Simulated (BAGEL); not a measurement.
**C2H7BO (SMILES CB(C)O) at B3LYP/6-31G(d) (density fitting with qzvpp-jkfit, spherical functions)**

Aim: the energy change on altering one bond length of C2H7BO at B3LYP/6-31G* (density fitting with qzvpp-jkfit, spherical functions), from 2 runs. 

The calculation is run with BAGEL 1.2.2.

3 further runs of the same task are left out: 1 that didn't finish, 2 set aside as unsound or not needed.

**1. The structure to begin with**

C2H7BO has 11 atoms, charge 0, and is taken as a singlet. SMILES: `CB(C)O`. The shape is that of a PBE0-D4/def2-TZVP optimisation.

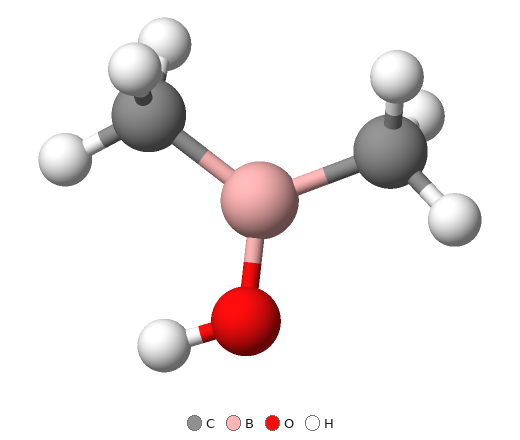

The structure, seen from a chosen angle (carbon grey, boron pink, oxygen red, hydrogen white).

**2. The energy at B3LYP/6-31G(d) (density fitting with qzvpp-jkfit, spherical functions)**

input.json reads:

```json
{ "bagel" : [

{
  "title" : "molecule",
  "basis" : "6-31gs.json",
  "df_basis" : "qzvpp-jkfit",
  "angstrom" : true,
  "geometry" : [
    { "atom" : "C", "xyz" : [      -0.082200,       1.350800,      -0.617000 ] },
    { "atom" : "B", "xyz" : [      -0.214900,      -0.175100,      -0.275700 ] },
    { "atom" : "C", "xyz" : [       0.473200,      -0.810900,       0.991300 ] },
    { "atom" : "O", "xyz" : [      -0.955400,      -0.936000,      -1.131500 ] },
    { "atom" : "H", "xyz" : [      -0.432600,       1.593600,      -1.621600 ] },
    { "atom" : "H", "xyz" : [      -0.678300,       1.935200,       0.094500 ] },
    { "atom" : "H", "xyz" : [       0.946400,       1.705800,      -0.503200 ] },
    { "atom" : "H", "xyz" : [       0.148100,      -1.829800,       1.222900 ] },
    { "atom" : "H", "xyz" : [       1.558200,      -0.841600,       0.835000 ] },
    { "atom" : "H", "xyz" : [       0.320800,      -0.194800,       1.882300 ] },
    { "atom" : "H", "xyz" : [      -1.018100,      -1.854200,      -0.856300 ] }
  ]
},

{ "title" : "ks", "xc_func" : "b3lyp" },

{ "title" : "print", "file" : "orbitals.molden", "orbitals" : true }

]}
```

The basis set 6-31G* is read from a file made from the Basis Set Exchange's data (not shown).

Command:

```console
$ BAGEL_NUM_THREADS=1 BAGEL input.json > input.out
```

The program printed:

```text
* using 1 threads per process

  ===============================================================
  ===============================================================

  *** Geometry ***

  { "atom" : "C", "xyz" : [     -0.155335,      2.552642,     -1.165961 ] },
  { "atom" : "B", "xyz" : [     -0.406102,     -0.330891,     -0.520997 ] },
  { "atom" : "C", "xyz" : [      0.894218,     -1.532379,      1.873286 ] },
  { "atom" : "O", "xyz" : [     -1.805444,     -1.768784,     -2.138225 ] },
  { "atom" : "H", "xyz" : [     -0.817496,      3.011468,     -3.064380 ] },
  { "atom" : "H", "xyz" : [     -1.281801,      3.656998,      0.178579 ] },
  { "atom" : "H", "xyz" : [      1.788437,      3.223495,     -0.950910 ] },
  { "atom" : "H", "xyz" : [      0.279868,     -3.457821,      2.310946 ] },
  { "atom" : "H", "xyz" : [      2.944571,     -1.590394,      1.577921 ] },
  { "atom" : "H", "xyz" : [      0.606224,     -0.368119,      3.557031 ] },
  { "atom" : "H", "xyz" : [     -1.923930,     -3.503930,     -1.618172 ] },

  Number of auxiliary basis functions:      428

  Since a DF basis is specified, we compute 2- and 3-index integrals:
    o Being stored without compression. Storage requirement is 0.017 GB

  Number of basis functions:       70
  Number of electrons      :       32

    * METHOD: MOLECULE                             0.17

  *** Kohn-Sham DFT ***

    * Removing 21278 points whose weight is below 1.00e-10
    * Grid points: 142688

  === Nuclear Repulsion ===
   113.5498242436

       - DIIS with orbital gradients will be used.

  === KS iteration (b3lyp / 6-31gs.json) ===
      0       -150.37550006          0.15117528           0.34
      1       -146.51302485          0.11987307           0.34
      2       -110.95104064          0.26937323           0.33
      3       -151.66861229          0.20515401           0.33
      4       -162.76128044          0.18790813           0.33
      5       -164.24993478          0.18140877           0.33
      6       -164.37685854          0.18358321           0.33
      7       -142.91841663          0.15809800           0.33
      8       -167.01225590          0.15078240           0.33
      9       -179.42894717          0.05972587           0.33
     10       -179.77374995          0.04831605           0.33
     11       -180.03026326          0.03992327           0.33
     12       -180.46098214          0.01683082           0.33
     13       -180.55630963          0.00492972           0.33
     14       -180.56532574          0.00126903           0.33
     15       -180.56584149          0.00032316           0.33
     16       -180.56587404          0.00006317           0.33
     17       -180.56587529          0.00001120           0.33
     18       -180.56587530          0.00000793           0.33
     19       -180.56587532          0.00000196           0.33
     20       -180.56587532          0.00000029           0.33
     21       -180.56587532          0.00000015           0.33
     22       -180.56587532          0.00000003           0.33
     23       -180.56587532          0.00000001           0.33
     24       -180.56587532          0.00000000           0.33
    * SCF iteration converged.

    * Permanent dipole moment:
           (   -0.112437,     0.432329,    -0.350235) a.u.

    * METHOD: KS                                   9.01

    * METHOD: PRINT                                0.01

  ===============================================================
```

Wall time 9.6 s (1 thread of Intel Xeon Platinum 8488C (Sapphire Rapids), shared host); peak memory 0.45 GiB.

**3. The distorted shape, same level**

input.json reads:

```json
{ "bagel" : [

{
  "title" : "molecule",
  "basis" : "6-31gs.json",
  "df_basis" : "qzvpp-jkfit",
  "angstrom" : "true",
  "geometry" : [
    { "atom" : "C", "xyz" : [      -0.032039,       2.085374,      -0.837164 ] },
    { "atom" : "B", "xyz" : [      -0.164739,       0.559474,      -0.495864 ] },
    { "atom" : "C", "xyz" : [       0.523361,      -0.076326,       0.771136 ] },
    { "atom" : "O", "xyz" : [      -0.905239,      -0.201426,      -1.351664 ] },
    { "atom" : "H", "xyz" : [      -0.382439,       2.328174,      -1.841764 ] },
    { "atom" : "H", "xyz" : [      -0.628139,       2.669774,      -0.125664 ] },
    { "atom" : "H", "xyz" : [       0.996561,       2.440374,      -0.723364 ] },
    { "atom" : "H", "xyz" : [       0.198261,      -1.095226,       1.002736 ] },
    { "atom" : "H", "xyz" : [       1.608361,      -0.107026,       0.614836 ] },
    { "atom" : "H", "xyz" : [       0.370961,       0.539774,       1.662136 ] },
    { "atom" : "H", "xyz" : [      -1.018100,      -1.854200,      -0.856300 ] }
  ]
},

{
  "title" : "ks",
  "xc_func" : "b3lyp",
  "charge" : 0
},

{
  "title" : "print",
  "file" : "orbitals.molden",
  "orbitals" : "true"
}

]}
```

The basis set 6-31G* is read from a file made from the Basis Set Exchange's data (not shown).

Command:

```console
$ BAGEL_NUM_THREADS=1 BAGEL input.json > input.out
```

The program printed:

```text
* using 1 threads per process

  ===============================================================
  ===============================================================

  *** Geometry ***

  { "atom" : "C", "xyz" : [     -0.060545,      3.940786,     -1.582011 ] },
  { "atom" : "B", "xyz" : [     -0.311312,      1.057253,     -0.937047 ] },
  { "atom" : "C", "xyz" : [      0.989009,     -0.144235,      1.457236 ] },
  { "atom" : "O", "xyz" : [     -1.710654,     -0.380640,     -2.554275 ] },
  { "atom" : "H", "xyz" : [     -0.722705,      4.399611,     -3.480430 ] },
  { "atom" : "H", "xyz" : [     -1.187011,      5.045142,     -0.237471 ] },
  { "atom" : "H", "xyz" : [      1.883227,      4.611639,     -1.366960 ] },
  { "atom" : "H", "xyz" : [      0.374659,     -2.069677,      1.894896 ] },
  { "atom" : "H", "xyz" : [      3.039362,     -0.202250,      1.161872 ] },
  { "atom" : "H", "xyz" : [      0.701015,      1.020025,      3.140982 ] },
  { "atom" : "H", "xyz" : [     -1.923930,     -3.503930,     -1.618172 ] },

  Number of auxiliary basis functions:      428

  Since a DF basis is specified, we compute 2- and 3-index integrals:
    o Being stored without compression. Storage requirement is 0.017 GB

  Number of basis functions:       70
  Number of electrons      :       32

    * METHOD: MOLECULE                             0.17

  *** Kohn-Sham DFT ***

    * Removing 20483 points whose weight is below 1.00e-10
    * Grid points: 143483

  === Nuclear Repulsion ===
   110.8935986658

       - DIIS with orbital gradients will be used.

  === KS iteration (b3lyp / 6-31gs.json) ===
      0       -149.70010147          0.14629625           0.36
      1       -150.81984389          0.11903964           0.33
      2       -119.07957843          0.26144913           0.33
      3       -155.56196698          0.17936766           0.34
      4       -168.79970285          0.16644175           0.33
      5       -174.74130603          0.12082075           0.33
      6       -173.65101607          0.13203792           0.33
      7       -148.42255204          0.14150331           0.33
      8       -170.04335719          0.13513922           0.33
      9       -175.51513575          0.09997146           0.33
     10       -176.33092097          0.10111845           0.33
     11       -177.77995731          0.08278837           0.33
     12       -175.85764861          0.09422455           0.33
     13       -159.51285248          0.16484833           0.33
     14       -180.05843434          0.03165876           0.33
     15       -180.23737486          0.02598810           0.33
     16       -180.37487887          0.01356118           0.33
     17       -180.41912449          0.00592888           0.33
     18       -180.43592524          0.00186429           0.33
     19       -180.43712331          0.00039129           0.33
     20       -180.43717171          0.00012328           0.33
     21       -180.43717741          0.00002903           0.34
     22       -180.43717766          0.00001288           0.34
     23       -180.43717771          0.00000556           0.34
     24       -180.43717772          0.00000338           0.34
     25       -180.43717772          0.00000055           0.34
     26       -180.43717772          0.00000029           0.34
     27       -180.43717772          0.00000007           0.34
     28       -180.43717772          0.00000011           0.34
     29       -180.43717772          0.00000002           0.34
     30       -180.43717772          0.00000001           0.34
    * SCF iteration converged.

    * Permanent dipole moment:
           (   -0.227272,     0.170305,    -0.426052) a.u.

    * METHOD: KS                                  11.11

    * METHOD: PRINT                                0.01

  ===============================================================
```

Wall time 12 s (1 thread of Intel Xeon Platinum 8488C (Sapphire Rapids), shared host); peak memory 0.45 GiB.

**4. Outcome**

Level: B3LYP/6-31G* (density fitting with qzvpp-jkfit, spherical functions).

| quantity | value |
| --- | --- |
| first shape: total energy | -180.56588 Eh |
| first shape: dipole moment | 1.44 D |
| first shape: HOMO energy | -7.87 eV |
| first shape: LUMO energy | 0.92 eV |
| first shape: HOMO–LUMO gap | 8.79 eV |
| distorted shape: total energy | -180.43718 Eh |
| distorted shape: dipole moment | 1.30 D |
| distorted shape: HOMO energy | -7.69 eV |
| distorted shape: LUMO energy | -3.41 eV |
| distorted shape: HOMO–LUMO gap | 4.28 eV |
| energy change with the O4–H11 bond stretched from 0.961 to 1.729 Å | 3.502 eV |

**Reading.** With the O4–H11 bond stretched from 0.961 to 1.729 Å the energy rises by 3.50 eV (338 kJ/mol). The first shape isn't relaxed at this level, so the change isn't measured from a minimum.
